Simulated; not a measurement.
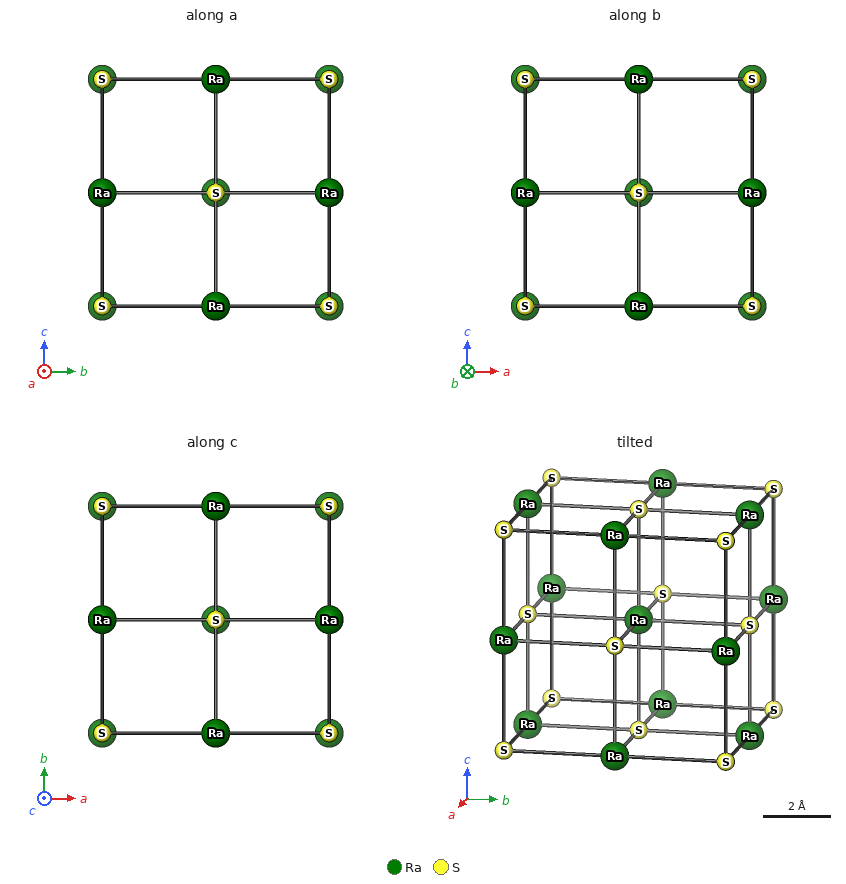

This ball-and-stick model is shown along the a axis, along the b axis, along the c axis and slightly off an axis. The wireframe shows the conventional unit cell.

Lattice parameters: a = 6.8728 Å, b = 6.8728 Å, c = 6.8728 Å, α = 90.000°, β = 90.000°, γ = 90.000°.

### Reconstruct the structure as a CIF with its space group and independent sites.

```cif
data_structure
_symmetry_space_group_name_H-M 'F m -3 m'
_symmetry_Int_Tables_number 225
_cell_length_a 6.8728
_cell_length_b 6.8728
_cell_length_c 6.8728
_cell_angle_alpha 90.000
_cell_angle_beta 90.000
_cell_angle_gamma 90.000
_cell_volume 324.65
loop_
_atom_site_label
_atom_site_type_symbol
_atom_site_symmetry_multiplicity
_atom_site_Wyckoff_symbol
_atom_site_fract_x
_atom_site_fract_y
_atom_site_fract_z
_atom_site_occupancy
Ra1 Ra 4 b 0.5000 0.0000 0.0000 1
S1 S 4 a 0.0000 0.0000 0.0000 1
```

It derives from a structure type filled with these elements by a generator (whether the compound takes this form wasn't checked). Earlier steps of the study may have refined or changed the cell and positions. The program was used for an electronic-structure calculation on it.

Run time: the PBE single point behind this (2 atoms in its input) needed 9.5 s of wall time on 2 threads (processor not recorded). The program was a development build.
